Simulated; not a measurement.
# SnPt: crystal structure

SnPt in the cubic space group Pm3̄m, a = 3.302 Å. This is the relaxed structure, by LDA.

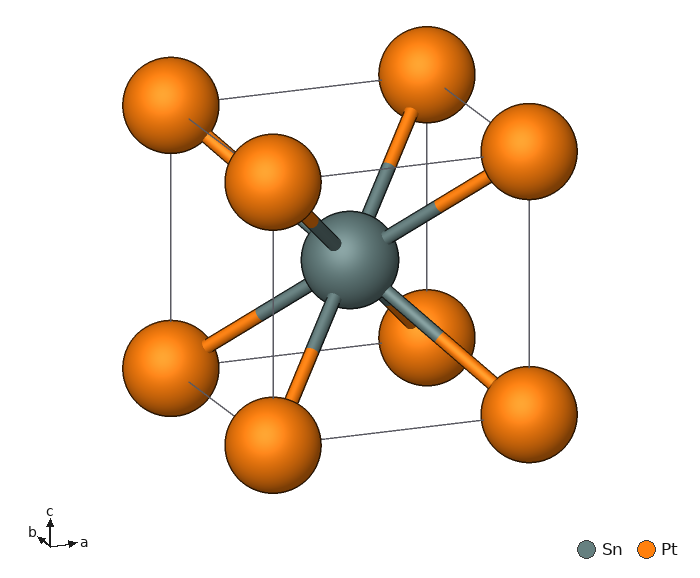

Thin lines mark the conventional cell.

Around each Sn lie eight Pt, at the corners of a regular cube, 2.86 Å away. Around each Pt lie eight Sn, at the corners of a regular cube, 2.86 Å away.

The conventional cell holds 1 formula unit in 36.0 Å³, which makes a density of 14.47 g/cm³. This arrangement was built for the calculation; it isn't taken from a measured crystal.

Cost of the run (cell relaxation, LDA, SnPt, 2 atoms, k-mesh 12×12×12, cutoff 420 eV): 11 s of wall time on 2 threads of Arm Neoverse V1, shared host.
